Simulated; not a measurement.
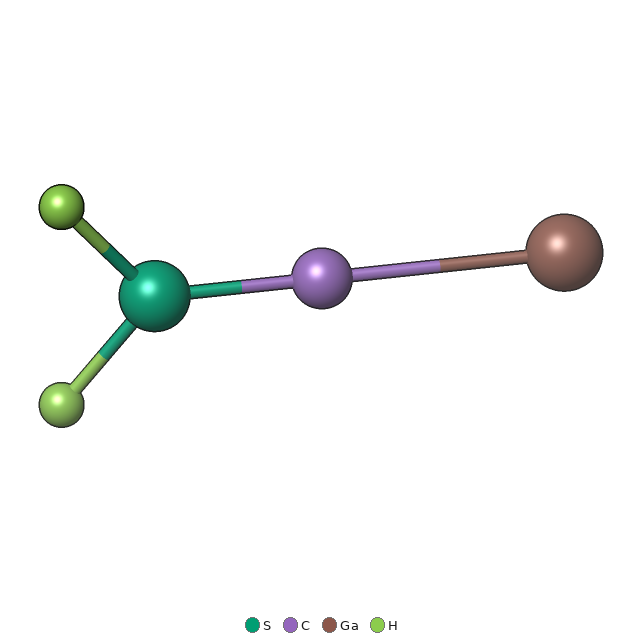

State: charge +1, singlet. Computed geometry: PBE0-D4/def2-TZVP optimisation. No frequency run is at hand to confirm it as a minimum. Properties computed with RKS PBE0-D4/def2-TZVPP.

### Give the HOMO energy (Kohn–Sham orbital) at this level.

−12.04 eV.

### Give the LUMO energy (Kohn–Sham orbital) at this level.

−8.13 eV.

The PBE0-D4/def2-TZVPP run behind this (5 atoms in its input) took 2.1 s on 2 threads of Arm Neoverse V2. The host was shared with other jobs. The program was a development build.
